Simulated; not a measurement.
C2H6O: molecular dynamics (part 1 of 4)

The run: molecular dynamics of C2H6O (disordered cell, 36 atoms in the cell). Method and program: DFT r2SCAN-D3(BJ), scalar-relativistic, plane waves, PAW, no spin polarisation.

It belongs to a series of runs on one base structure; here: dynamics from the start. Figures and captions count atoms from 1; the log counts them from 0 in places.

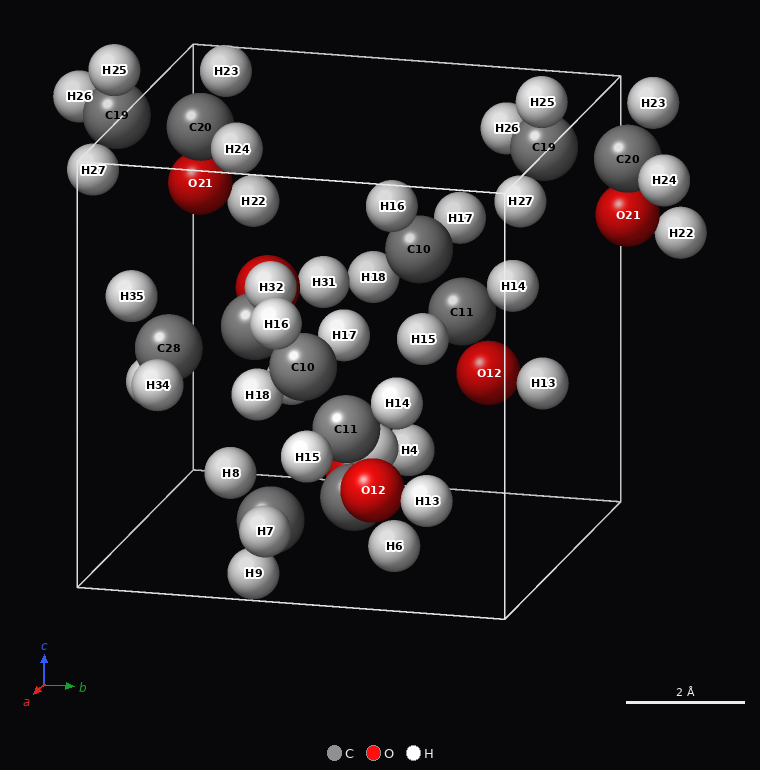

**Figure 1.** The input geometry (spheres-only view of the cell of the calculation, seen slightly off an axis; atoms are numbered from 1 in the order of the input).

## The input
```yaml
accuracy: low
crystal:
  lattice:
    - [7.529072, 0.0, 0.0]
    - [0.0, 7.529072, 0.0]
    - [0.0, 0.0, 7.529072]
  atoms:
    - { symbol: C, position: [0.45421626, 0.30410411, 0.02990023] }
    - { symbol: C, position: [0.34927975, 0.4710422, 0.06810885] }
    - { symbol: O, position: [0.16520846, 0.43010936, 0.06602228] }
    - { symbol: H, position: [0.10002087, 0.53084819, 0.11380589] }
    - { symbol: H, position: [0.38830057, 0.52454276, 0.19818856] }
    - { symbol: H, position: [0.38039022, 0.57328017, -0.03096051] }
    - { symbol: H, position: [0.59615705, 0.32967613, 0.0447768] }
    - { symbol: H, position: [0.41644654, 0.19971148, 0.12282973] }
    - { symbol: H, position: [0.4300641, 0.25719192, -0.10483199] }
    - { symbol: C, position: [0.96666957, 0.5193132, 0.5477441] }
    - { symbol: C, position: [1.07614162, 0.64992583, 0.44165097] }
    - { symbol: O, position: [0.98672905, 0.68705688, 0.27554945] }
    - { symbol: H, position: [0.98826226, 0.81428615, 0.26077789] }
    - { symbol: H, position: [1.09471948, 0.77337464, 0.51644432] }
    - { symbol: H, position: [1.20783635, 0.59341676, 0.40909059] }
    - { symbol: H, position: [1.03963113, 0.47516009, 0.66627185] }
    - { symbol: H, position: [0.84248605, 0.58111882, 0.59225635] }
    - { symbol: H, position: [0.93457571, 0.40360508, 0.4653058] }
    - { symbol: C, position: [0.18916795, 0.87221, 0.8760533] }
    - { symbol: C, position: [0.08984018, 1.04115943, 0.83389009] }
    - { symbol: O, position: [-0.00842612, 1.01393222, 0.67346615] }
    - { symbol: H, position: [-0.04235594, 1.12898748, 0.62998364] }
    - { symbol: H, position: [-0.00079128, 1.0759464, 0.94256407] }
    - { symbol: H, position: [0.18230891, 1.15117611, 0.81650163] }
    - { symbol: H, position: [0.25922502, 0.88548239, 1.00205547] }
    - { symbol: H, position: [0.09831915, 0.75961384, 0.8863097] }
    - { symbol: H, position: [0.28712681, 0.84321701, 0.77307034] }
    - { symbol: C, position: [0.6191753, 0.11053674, 0.46517896] }
    - { symbol: C, position: [0.54611491, 0.29192781, 0.51035049] }
    - { symbol: O, position: [0.3616361, 0.27239939, 0.54916937] }
    - { symbol: H, position: [0.30966815, 0.3888322, 0.55594685] }
    - { symbol: H, position: [0.61590973, 0.34810644, 0.62544308] }
    - { symbol: H, position: [0.56520045, 0.38310402, 0.39833797] }
    - { symbol: H, position: [0.75529672, 0.1211818, 0.41656155] }
    - { symbol: H, position: [0.61915012, 0.02351014, 0.58080935] }
    - { symbol: H, position: [0.53959701, 0.04961226, 0.36062495] }
basis:
  ecutwfc: 500.0
kpoints:
  mp_grid: { grid: [1, 1, 1] }
hamiltonian:
  xc: r2scan
  dispersion: d3bj
scf:
  occupations: { method: fermi_dirac, width: 0.05 }
  lower_state_search: "off"
md:
  timestep: 0.5
  n_steps: 30
  ensemble: nvt_langevin
  temperature: 1500.0
  initial_velocities: maxwell_boltzmann
  seed: 964740
  friction: 0.02
```

Hardware: 1 thread of Arm Neoverse V1, 24 GiB of memory available, shared host.

Launched with:
```bash
dft run input.yaml --threads 1 --pin off --max-ram 3072MiB --backend cpu --events-out ev --progress --plain --runs-dir out
```

## The program's output
```
Warning: md: disabling space-group detection — thermal motion breaks the input geometry's symmetry, so no spatial operation reduces the k-mesh or symmetrises the density; time reversal is kept, so that k and −k are solved as one point where they differ and the mesh holds both, and exact exchange and, on two spinor components, a DFT+U term hold to it where the run has them: on two components no moment then forms, and a state that bears one, which a typed moment (crystal.atoms[].spin; refused beside efield: under a hybrid functional) reaches, can lie lower, under hf by electronvolts; crystal.symmetry.detect: false (a key that needs symmetry detection or time reversal refuses this as the deck is read) with time_reversal: false beside it drops time reversal too
Warning: the engine holds no damping parameters fitted to this dispersion correction and functional, so the run takes those fitted to r2scan beside the three-body term, which d3bj leaves out (hamiltonian.dispersion, under Limitations)
settings of this run that can trade accuracy for cost: accuracy: low. Do not mix this run's numbers with those of runs without the same settings; the input reference describes each key
Engine: dft, aarch64-unknown-linux-gnu
Pseudopotentials: kind: paw
Pseudopotential: C, paw, valence charge 4, recommended cutoff 500 eV (meta_gga), C.paw
Pseudopotential: O, paw, valence charge 6, recommended cutoff 500 eV (meta_gga), O.paw
Pseudopotential: H, paw, valence charge 1, recommended cutoff 500 eV (meta_gga), H.paw
Functional definition: r2SCAN
  parameter k0 = 0.174
  parameter k1 = 0.065
  parameter a1 = 4.9479
  exchange = r2scan_x(k0 = k0, k1 = k1, a1 = a1)
  correlation = r2scan_c
Crystal: 36 atoms, lattice volume = 426.800 Å³
Basis set: ecut = 500 eV, 10827 PW (Γ), exchange–correlation on 180×180×180 points (27 copies of the dense FFT grid, shifted against one another)
Bands: 76, of which v1, the nominal top of the filled ones, is band 40 counted from 1 (39 counted from 0)
Symmetry: 1 space group operations
k-points: 1
Non-local potential: C, projectors of the file, l = 0: 2, l = 1: 2, l = 2: 1
Non-local potential: O, projectors of the file, l = 0: 2, l = 1: 2, l = 2: 1
Non-local potential: H, projectors of the file, l = 0: 2, l = 1: 1
PAW form: soft (Blöchl's): semilocal exchange-correlation on the pseudo side does not see the compensation charge
PAW frozen core: C, regenerated for the run's functional (the file was generated under x = pbe(κ = 0.804, μ = 0.2195149727645171), c = pbe(β = 0.06672455060314922))
PAW frozen core: O, regenerated for the run's functional (the file was generated under x = pbe(κ = 0.804, μ = 0.2195149727645171), c = pbe(β = 0.06672455060314922))
PAW one-centre angular grid: C, 302 points (default); XC on 239 of its mesh's 2573 points in the sphere
PAW one-centre angular grid: O, 302 points (default); XC on 160 Gauss nodes
PAW one-centre angular grid: H, 302 points (default); XC on 160 Gauss nodes
Initial density: superposition of atomic densities (neutral atoms: chi_scale 0, normalization atom), corrected by the library's trained network
Initial wavefunctions: pseudopotential atomic-orbital guess
Functional: x = r2scan, c = r2scan; τ floored in thin density (d = 2e-4 eV/Å³)
SCF iter   1: F=-4673.389998 eV  HF=-4674.070746 eV  |F-HF|=6.81e-1  |Δ(HF+E_count)|=         —  Δρ=5.82e-3  dr2=1.66e-1  dr2_τ=2.29e0  ethr=1.77e-3  ⟨swp⟩=6.0  Hψ=369  notcnv=0  defer=8
preconditioner: auto → Resta (q_TF=auto, 2.064 Å⁻¹)  ε∞=2.0  [insulator: Δε(μ)=5.230 eV  Ē_g=15.159 eV  σ=0.050 eV  W_gap=1.00  n_scr=80 (ndim 8)  ℏωp=15.3 eV  f_vac=0.336  D(μ)=0.00/eV (n_scr^D=0)  ε∞_Penn≈2.0]
SCF iter   2: F=-4673.460880 eV  HF=-4673.454207 eV  |F-HF|=6.67e-3  |Δ(HF+E_count)|=   6.17e-1  Δρ=3.34e-3  dr2=3.73e-2  dr2_τ=3.08e-3  ethr=2.07e-4  ⟨swp⟩=3.0  Hψ=140  notcnv=0  defer=32
SCF iter   3: F=-4673.464174 eV  HF=-4673.460667 eV  |F-HF|=3.51e-3  |Δ(HF+E_count)|=   6.46e-3  Δρ=1.00e-3  dr2=7.14e-3  dr2_τ=7.87e-4  ethr=4.67e-5  ⟨swp⟩=2.0  Hψ=89  notcnv=0  defer=2
automatic band count: iteration 3 solves 46 bands in place of 76: the levels show a gap, and the empty bands left out lie too high to hold charge; the band table lists the bands solved (type scf.n_extra_bands for more)
SCF iter   4: F=-4673.466413 eV  HF=-4673.464852 eV  |F-HF|=1.56e-3  |Δ(HF+E_count)|=   4.18e-3  Δρ=3.10e-4  dr2=6.22e-4  dr2_τ=4.63e-5  ethr=8.92e-6  ⟨swp⟩=2.0  Hψ=89  notcnv=0  defer=2
SCF iter   5: F=-4673.466559 eV  HF=-4673.466277 eV  |F-HF|=2.82e-4  |Δ(HF+E_count)|=   1.43e-3  Δρ=1.12e-4  dr2=8.07e-5  dr2_τ=6.03e-6  ethr=7.78e-7  ⟨swp⟩=2.0  Hψ=89  notcnv=0  defer=2
SCF iter   6: F=-4673.466578 eV  HF=-4673.466561 eV  |F-HF|=1.70e-5  |Δ(HF+E_count)|=   2.84e-4  Δρ=4.97e-5  dr2=1.03e-5  dr2_τ=1.33e-6  ethr=1.01e-7  ⟨swp⟩=2.0  Hψ=92  notcnv=0  defer=2
SCF iter   7: F=-4673.466976 eV  HF=-4673.466973 eV  |F-HF|=3.47e-6  |Δ(HF+E_count)|=   4.12e-4  Δρ=1.72e-5  dr2=1.25e-6  dr2_τ=1.40e-7  ethr=1.29e-8  ⟨swp⟩=2.0  Hψ=86  notcnv=0  defer=2
SCF iter   8: F=-4673.466977 eV  HF=-4673.466976 eV  |F-HF|=4.25e-7  |Δ(HF+E_count)|=   3.61e-6  Δρ=7.71e-6  dr2=2.46e-7  dr2_τ=3.33e-8  ethr=1.56e-9  ⟨swp⟩=2.0  Hψ=84  notcnv=0  defer=2
SCF iter   9: F=-4673.466977 eV  HF=-4673.466977 eV  |F-HF|=1.05e-7  |Δ(HF+E_count)|=   4.45e-7  Δρ=1.64e-6  dr2=1.64e-8  dr2_τ=1.50e-9  ethr=4.50e-11  ⟨swp⟩=4.0  Hψ=203  notcnv=0
SCF 1 converged in 9 iterations: F = -4673.466977 eV  dr2 = 1.64e-8
  greatest PAW one-centre occupation: 0.872 electrons in one spin orbital (limit 2), on the O atom at site 29 (counted from 0), in its partial waves of l = 0
md step     0: t =     0.00 fs  T =  1458.3 K  F+E_penalty+E_count = -4673.46697695 eV  E_kin = 6.786150 eV  (9 SCF iters)
Initial density: handed on by an earlier stage of this run
Initial wavefunctions: those handed on with the density
iter 1 solved again at ethr=9.22e-5 eV; its pass at ethr=3.10e-3 eV (dr2=7.38e-2 eV) is discarded
SCF iter   1: F=-4673.271786 eV  HF=-4673.300254 eV  |F-HF|=2.85e-2  |Δ(HF+E_count)|=         —  Δρ=5.95e-3  dr2=7.77e-2  dr2_τ=2.77e-2  ethr=9.22e-5  ⟨swp⟩=2.0  Hψ=254  notcnv=0
automatic band count: iteration 1 solves 46 bands in place of 76: the levels show a gap, and the empty bands left out lie too high to hold charge; the band table lists the bands solved (type scf.n_extra_bands for more)
preconditioner: auto → Resta (q_TF=auto, 2.064 Å⁻¹)  ε∞=2.6  [insulator: Δε(μ)=5.152 eV  Ē_g=12.112 eV  σ=0.050 eV  W_gap=1.00  n_scr=80 (ndim 8)  ℏωp=15.3 eV  f_vac=0.347  D(μ)=0.00/eV (n_scr^D=0)  ε∞_Penn≈2.6]
SCF iter   2: F=-4673.292104 eV  HF=-4673.291386 eV  |F-HF|=7.18e-4  |Δ(HF+E_count)|=   8.87e-3  Δρ=2.74e-3  dr2=1.26e-2  dr2_τ=1.71e-3  ethr=9.22e-5  ⟨swp⟩=3.0  Hψ=96  notcnv=0
SCF iter   3: F=-4673.293081 eV  HF=-4673.293271 eV  |F-HF|=1.91e-4  |Δ(HF+E_count)|=   1.89e-3  Δρ=8.96e-4  dr2=1.69e-3  dr2_τ=3.52e-4  ethr=1.57e-5  ⟨swp⟩=2.0  Hψ=94  notcnv=0
SCF iter   4: F=-4673.293538 eV  HF=-4673.293490 eV  |F-HF|=4.78e-5  |Δ(HF+E_count)|=   2.19e-4  Δρ=1.58e-4  dr2=9.17e-5  dr2_τ=1.27e-5  ethr=2.12e-6  ⟨swp⟩=2.0  Hψ=89  notcnv=0
SCF iter   5: F=-4673.293534 eV  HF=-4673.293518 eV  |F-HF|=1.59e-5  |Δ(HF+E_count)|=   2.76e-5  Δρ=4.46e-5  dr2=1.28e-5  dr2_τ=9.09e-7  ethr=1.15e-7  ⟨swp⟩=2.0  Hψ=90  notcnv=0
SCF iter   6: F=-4673.293918 eV  HF=-4673.293916 eV  |F-HF|=2.35e-6  |Δ(HF+E_count)|=   3.98e-4  Δρ=1.48e-5  dr2=1.31e-6  dr2_τ=8.19e-8  ethr=1.60e-8  ⟨swp⟩=2.0  Hψ=79  notcnv=0
SCF iter   7: F=-4673.293918 eV  HF=-4673.293918 eV  |F-HF|=7.03e-8  |Δ(HF+E_count)|=   2.58e-6  Δρ=1.22e-5  dr2=4.95e-7  dr2_τ=6.58e-8  ethr=1.63e-9  ⟨swp⟩=2.0  Hψ=86  notcnv=0
SCF iter   8: F=-4673.293918 eV  HF=-4673.293918 eV  |F-HF|=7.80e-8  |Δ(HF+E_count)|=   9.32e-8  Δρ=2.17e-6  dr2=2.35e-8  dr2_τ=2.13e-9  ethr=4.50e-11  ⟨swp⟩=4.0  Hψ=233  notcnv=0
SCF 2 converged in 8 iterations: F = -4673.293918 eV  dr2 = 2.35e-8
[...]
  greatest PAW one-centre occupation: 0.874 electrons in one spin orbital (limit 2), on the O atom at site 20 (counted from 0), in its partial waves of l = 0
md step     1: t =     0.50 fs  T =  1413.5 K  F+E_penalty+E_count = -4673.29391832 eV  E_kin = 6.577523 eV  (8 SCF iters, 3 dispersion substeps)
[... from here on the SCF iterations and repeated set-up lines of each step are left out, up to the last step ...]
md step     2: t =     1.00 fs  T =  1329.2 K  F+E_penalty+E_count = -4672.83919769 eV  E_kin = 6.185089 eV  (8 SCF iters, 3 dispersion substeps)
md step     3: t =     1.50 fs  T =  1193.8 K  F+E_penalty+E_count = -4672.26246434 eV  E_kin = 5.555236 eV  (8 SCF iters, 3 dispersion substeps)
md step     4: t =     2.00 fs  T =  1022.5 K  F+E_penalty+E_count = -4671.72259529 eV  E_kin = 4.758043 eV  (8 SCF iters, 3 dispersion substeps)
md step     5: t =     2.50 fs  T =   930.0 K  F+E_penalty+E_count = -4671.30011134 eV  E_kin = 4.327641 eV  (6 SCF iters, 3 dispersion substeps)
md step     6: t =     3.00 fs  T =   881.4 K  F+E_penalty+E_count = -4670.97120425 eV  E_kin = 4.101441 eV  (6 SCF iters, 3 dispersion substeps)
md step     7: t =     3.50 fs  T =   811.9 K  F+E_penalty+E_count = -4670.71312951 eV  E_kin = 3.778249 eV  (6 SCF iters, 3 dispersion substeps)
md step     8: t =     4.00 fs  T =   800.7 K  F+E_penalty+E_count = -4670.51610119 eV  E_kin = 3.725911 eV  (6 SCF iters, 3 dispersion substeps)
md step     9: t =     4.50 fs  T =   823.2 K  F+E_penalty+E_count = -4670.37335662 eV  E_kin = 3.830451 eV  (6 SCF iters, 3 dispersion substeps)
md step    10: t =     5.00 fs  T =   831.8 K  F+E_penalty+E_count = -4670.26386799 eV  E_kin = 3.870748 eV  (8 SCF iters, 3 dispersion substeps)
md step    11: t =     5.50 fs  T =   800.7 K  F+E_penalty+E_count = -4670.16953578 eV  E_kin = 3.725778 eV  (6 SCF iters, 3 dispersion substeps)
md step    12: t =     6.00 fs  T =   807.0 K  F+E_penalty+E_count = -4670.10368550 eV  E_kin = 3.755461 eV  (6 SCF iters, 3 dispersion substeps)
md step    13: t =     6.50 fs  T =   799.8 K  F+E_penalty+E_count = -4670.04938175 eV  E_kin = 3.721848 eV  (6 SCF iters, 3 dispersion substeps)
md step    14: t =     7.00 fs  T =   791.8 K  F+E_penalty+E_count = -4670.03261235 eV  E_kin = 3.684515 eV  (6 SCF iters, 3 dispersion substeps)
md step    15: t =     7.50 fs  T =   810.8 K  F+E_penalty+E_count = -4670.06155736 eV  E_kin = 3.773133 eV  (7 SCF iters, 3 dispersion substeps)
md step    16: t =     8.00 fs  T =   850.3 K  F+E_penalty+E_count = -4670.13028984 eV  E_kin = 3.956678 eV  (6 SCF iters, 3 dispersion substeps)
md step    17: t =     8.50 fs  T =   867.2 K  F+E_penalty+E_count = -4670.21691042 eV  E_kin = 4.035223 eV  (6 SCF iters, 3 dispersion substeps)
md step    18: t =     9.00 fs  T =   997.5 K  F+E_penalty+E_count = -4670.33769441 eV  E_kin = 4.641503 eV  (6 SCF iters, 3 dispersion substeps)
md step    19: t =     9.50 fs  T =  1015.2 K  F+E_penalty+E_count = -4670.50374094 eV  E_kin = 4.724080 eV  (6 SCF iters, 3 dispersion substeps)
md step    20: t =    10.00 fs  T =  1032.1 K  F+E_penalty+E_count = -4670.71170636 eV  E_kin = 4.802726 eV  (8 SCF iters, 3 dispersion substeps)
md step    21: t =    10.50 fs  T =  1113.9 K  F+E_penalty+E_count = -4670.95601199 eV  E_kin = 5.183509 eV  (6 SCF iters, 3 dispersion substeps)
md step    22: t =    11.00 fs  T =  1243.8 K  F+E_penalty+E_count = -4671.17529103 eV  E_kin = 5.787864 eV  (6 SCF iters, 3 dispersion substeps)
md step    23: t =    11.50 fs  T =  1260.6 K  F+E_penalty+E_count = -4671.30006669 eV  E_kin = 5.865925 eV  (6 SCF iters, 3 dispersion substeps)
md step    24: t =    12.00 fs  T =  1272.2 K  F+E_penalty+E_count = -4671.29865853 eV  E_kin = 5.920044 eV  (6 SCF iters, 3 dispersion substeps)
md step    25: t =    12.50 fs  T =  1282.7 K  F+E_penalty+E_count = -4671.18453052 eV  E_kin = 5.968855 eV  (6 SCF iters, 3 dispersion substeps)
md step    26: t =    13.00 fs  T =  1242.1 K  F+E_penalty+E_count = -4670.97916254 eV  E_kin = 5.780010 eV  (6 SCF iters, 3 dispersion substeps)
md step    27: t =    13.50 fs  T =  1205.4 K  F+E_penalty+E_count = -4670.72742387 eV  E_kin = 5.609281 eV  (6 SCF iters, 3 dispersion substeps)
md step    28: t =    14.00 fs  T =  1221.1 K  F+E_penalty+E_count = -4670.47942607 eV  E_kin = 5.682031 eV  (6 SCF iters, 3 dispersion substeps)
md step    29: t =    14.50 fs  T =  1258.2 K  F+E_penalty+E_count = -4670.25529058 eV  E_kin = 5.854816 eV  (6 SCF iters, 3 dispersion substeps)
automatic band count: iteration 1 solves 46 bands in place of 76: the levels show a gap, and the empty bands left out lie too high to hold charge; the band table lists the bands solved (type scf.n_extra_bands for more)
preconditioner: auto → Resta (q_TF=auto, 2.064 Å⁻¹)  ε∞=2.7  [insulator: Δε(μ)=4.929 eV  Ē_g=11.759 eV  σ=0.050 eV  W_gap=1.00  n_scr=80 (ndim 8)  ℏωp=15.3 eV  f_vac=0.336  D(μ)=0.00/eV (n_scr^D=0)  ε∞_Penn≈2.7]
md step    30: t =    15.00 fs  T =  1295.8 K  F+E_penalty+E_count = -4670.09602359 eV  E_kin = 6.029771 eV  (8 SCF iters, 3 dispersion substeps)
```

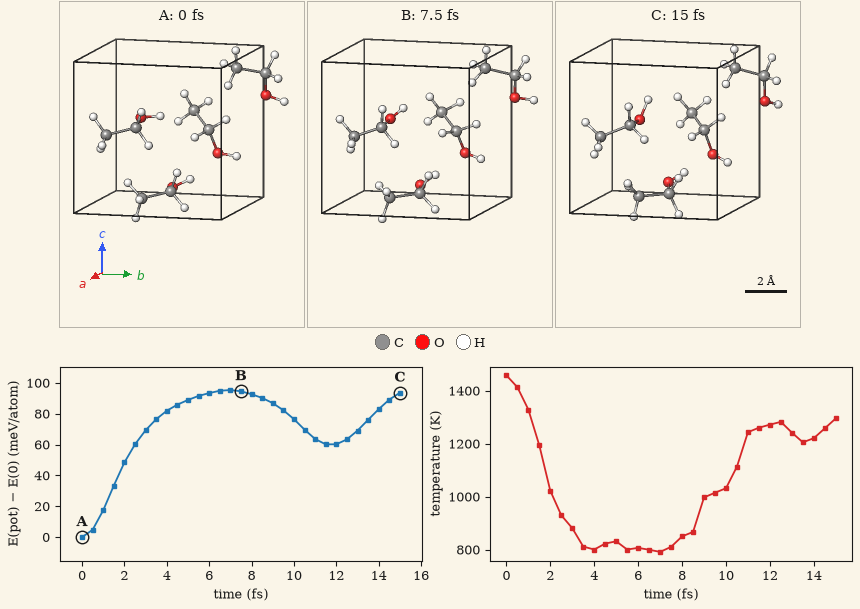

**Figure 2.** Frames of the molecular dynamics (ball-and-stick, simulation cell, seen slightly off an axis) above the curves, on which the letters mark them. The trajectory kept here has 31 frames over 15 fs. The temperature starts at 1458 K, ranges from 792 to 1458 K and averages 1123 K over the second half. The potential energy ends 93.6 meV/atom above its first value. With the common drift removed, the root-mean-square displacement is 0.39 Å, and H31 has moved furthest (0.90 Å).

```
preconditioner: auto → Resta (q_TF=auto, 2.064 Å⁻¹)  ε∞=2.0  [insulator: Δε(μ)=4.924 eV  Ē_g=14.984 eV  σ=0.050 eV  W_gap=1.00  n_scr=80 (ndim 8)  ℏωp=15.3 eV  f_vac=0.337  D(μ)=0.00/eV (n_scr^D=0)  ε∞_Penn≈2.0]
Free energy (F): -4670.096024 eV
Harris-Foulkes:  -4670.096024 eV  (|F-HF|=2.61e-8)
Internal energy: -4670.096024 eV  (E = F + TS)
E sigma→0 (E₀):  -4670.096024 eV
Fermi energy:    -0.138827 eV
[...]
--- Per-component energies (eV) ---
  E_band       = -760.730765
  E_kinetic    = 1754.989619
  E_local      = -6351.756194  (includes V_loc(G=0)·N_el)
  E_nonlocal   = 442.435474
  E_hartree    = 2393.074258
  E_xc         = -882.641593
  E_vxc        = -1249.504308  (∫ρ·V_xc dr)
  E_paw        = -1461.135455  (= ΣΔE_a)
  E_vpaw       = -220.466202  (= ΣTr[D̂ρ^β])
  E_aug_tail   = -0.007264  (compensation charges beyond the density's cutoff)
  E_vtau       = 77.430666  (kinetic-family band-sum trace: ∫τ·v_τ [+ j·A + Jᵃ·Aᵃ] dr)
  E_ewald      = -564.144442
  E_disp       = -0.584473  (pairwise vdW)
  E_core_change = -0.325954  (= ΣΔE_core)
  E_smearing   = -0.000000  (= −TS)
  E_closure    = -0.000000  (closes the sum)
  Σ components = -4670.096024   (vs F -4670.096024, Δ=0.00e0)
```

The r2SCAN-D3(BJ) dynamics run behind this (36 atoms in its input) took 11 min on one thread of Arm Neoverse V1. The machine was shared with other jobs. The program was a development build.
